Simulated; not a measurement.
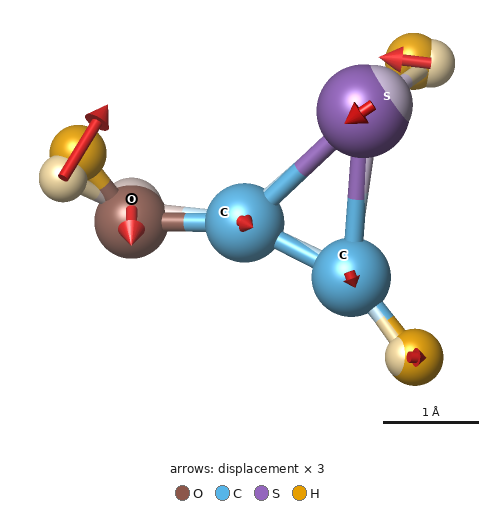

This is a relaxation of C2H3OS (charge +1). The starting structure is drawn faded, the final one solid; red arrows show the displacements, magnified 3 times. The two geometries are superimposed by the best rigid fit.

The picture is a ball-and-stick view, seen face on.



These are results of an electronic-structure code, RKS PBE0-D4/def2-TZVP, not measurements. (force threshold 0.005 eV/Å; at most 200 steps)

> Describe the change and its energy.

The energy falls by 0.084 eV in 15 accepted moves (18 points after the start). The largest force component goes from 1.1 to 0.003 eV/Å. The line search rejected the trial steps at points 6, 8, 10 of the run, counted from 0. An H atom moves most after the best rigid fit: 0.33 Å. Largest moves by element: H 0.33 Å, O 0.18 Å, S 0.12 Å, C 0.06 Å. Near-neighbour distances that change, for instance: C–S 1.982 → 1.835 Å, C–S 1.826 → 1.800 Å, C–H 1.099 → 1.078 Å, H–S 1.384 → 1.365 Å. Among the angles between lasting bonds that change: C–C–S 76.7° → 70.8°, O–C–C 157.6° → 152.7°, C–C–H 149.6° → 154.5°. Among other motions, torsion angles change about C–O by about 35°. The run took 40 s on 2 threads of Arm Neoverse V2 (shared host).
